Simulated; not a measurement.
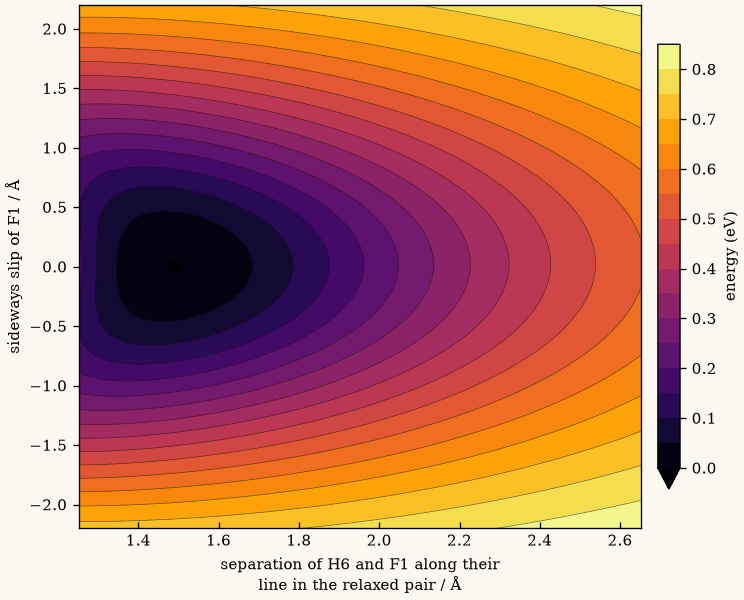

The pair F···CH₂O₂, charge −1. First axis: separation of H6 and F1 along their line in the relaxed pair. Second axis: sideways slip of F1. Nothing is relaxed (both partners rigid). The grid has 11 × 11 points. Points are written as (first, second). Energies: eV, counted from the lowest grid point. Level of theory: RHF-MP2, frozen core/def2-TZVPD.

Drawn: filled contours. Between grid points the surface is interpolated.

The lowest grid point is at (1.512 Å, 0.00 Å). It is the only kind of minimum in the scanned range. The highest grid point, (2.652 Å, −2.20 Å), lies 0.84 eV above the lowest. Round the minimum the two coordinates are nearly uncoupled. At the lowest point F1···H6 is 1.51 Å, a hydrogen-bond distance.

The level of theory is changed to RKS PBE0-D4/def2-TZVPD; with it change the reference geometry, relaxed at the new level; the new grid has 11 × 11 points.

What will the new map look like?

The minimum (interpolated where it lies between grid points) moves from about (1.490 Å, 0.00 Å) to about (1.407 Å, 0.00 Å). The curvature at the minimum changes from about 3.7 to 4.9 eV/Å² along the first coordinate and from about 0.49 to 0.6 eV/Å² along sideways slip of F1. In the new map: at the lowest point F1···H6 is 1.44 Å, a hydrogen-bond distance.

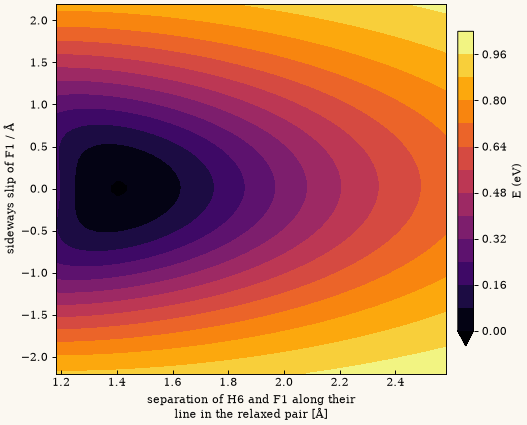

The map after the change, on a colour scale of its own. Drawn: filled contours. Between grid points the surface is interpolated.

Time and hardware: of two timed runs behind this (inputs of 6 atoms), the shorter needed 9.4 min of wall time and the longer 21 min, on one thread of Arm Neoverse V2. For example: MP2/def2-TZVPD, 21 min. Launch command: `dft run input.yaml --threads 1 --pin off --max-ram 2560MiB --backend cpu --events-out ev --progress --plain --runs-dir out`. The hosts were shared, and the program was a development build.
